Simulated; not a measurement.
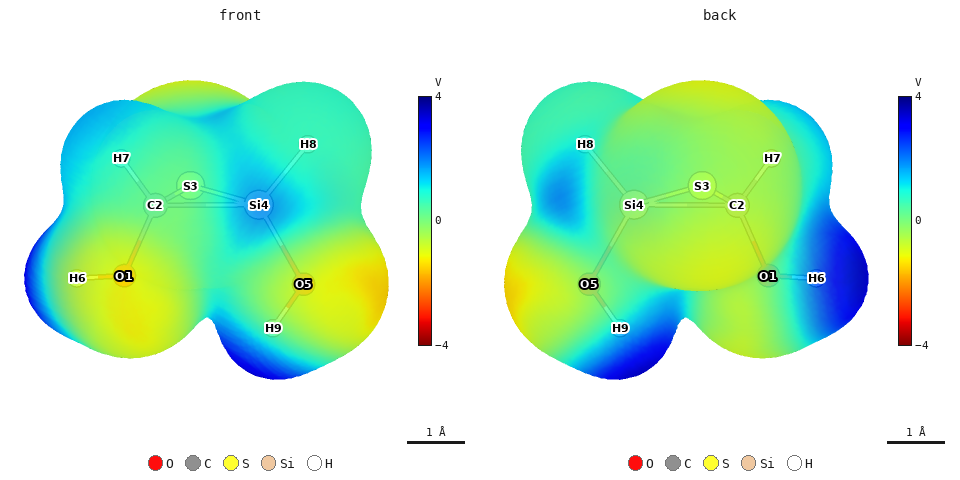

CH4O2SSi. The electrostatic potential painted on the density surface at 0.004 e/bohr³, seen from the front and from behind; red is negative and blue positive.

The calculation used an electronic-structure code, UKS PBE0/6-31G*.

The calculation's input:

```
crystal:
  periodic: [false, false, false]
  atoms:
    - { symbol: O, position_ang: [0.8593, 1.4916, -0.2665] }
    - { symbol: C, position_ang: [0.7823, 0.1072, -0.492] }
    - { symbol: S, position_ang: [-0.5883, -0.3995, -1.4112] }
    - { symbol: Si, position_ang: [-0.0809, -0.9133, 0.6822] }
    - { symbol: O, position_ang: [-1.4092, -0.2461, 1.4933] }
    - { symbol: H, position_ang: [0.5513, 2.0053, -1.1036] }
    - { symbol: H, position_ang: [1.7588, -0.3287, -0.7813] }
    - { symbol: H, position_ang: [-0.0806, -2.3872, 0.6806] }
    - { symbol: H, position_ang: [-1.7042, 0.6243, 1.1814] }
magnetization:
  spin_polarized: true
basis:
  gaussian: { orbitals: "6-31G*" }
hamiltonian:
  xc: pbe0
relax:
  f_tol: 0.02
  max_steps: 50
output:
  orbitals: {}
```

Command:

```sh
dft run input.yaml --threads 2 --pin off --max-ram 3072MiB --backend cpu --events-out ev --progress --plain --runs-dir out
```

The fields are those of the relaxed geometry.

> Describe the electrostatic potential map.

The most negative region (about −1.4 V, or −32 kcal/mol for a unit charge) lies over O5, the most positive (about +3.4 V, or +78 kcal/mol for a unit charge) over H6 and H9. O5 is a likely acceptor of a hydrogen bond.

The PBE0/6-31G* relaxation behind this (9 atoms in its input) took 68 s of wall time on 2 threads of Arm Neoverse N1, with a peak memory of 0.26 GiB. The host was shared, and the program was a development build.
